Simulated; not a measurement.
# The band structure of 1T-PbCl₂ 5 layers

1T-PbCl₂ 5 layers, with a = 4.350 Å in the plane. These bands were computed with PBE (a plane-wave cutoff of 420 eV and 18 × 18 × 1 k-points). Zero is the top of the valence band.

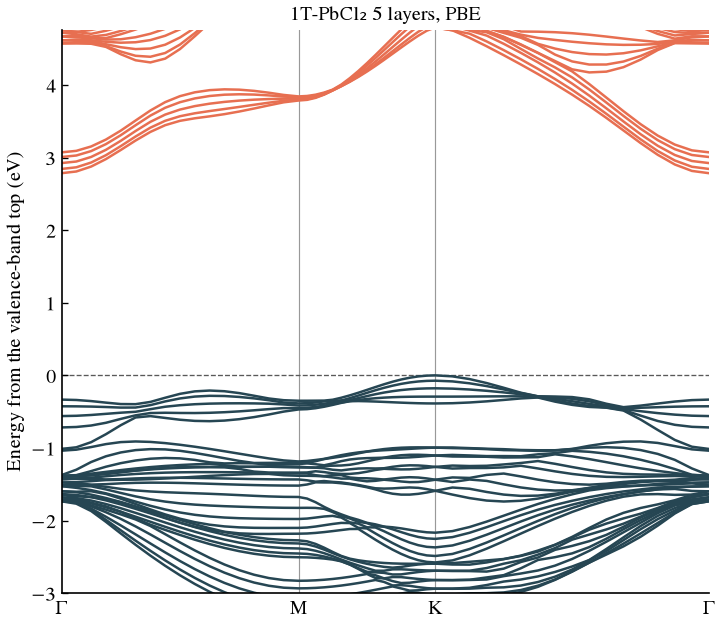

**Where on the path is the highest filled state?** At K.

**Where does the lowest empty state lie?** At Γ.

**Is the gap on this path direct, and how large is it?** Indirect, 2.78 eV; the smallest vertical gap is 3.12 eV.

Gaps from PBE tend to fall short of measured ones, often by a third or more. Spin–orbit coupling is left out.

Measured cost: 2.7 min on 4 threads of Arm Neoverse V1, shared host (SCF, bands and DOS, PBE-D3(BJ), PbCl2, 15 atoms, k-mesh 18×18×1, cutoff 420 eV).
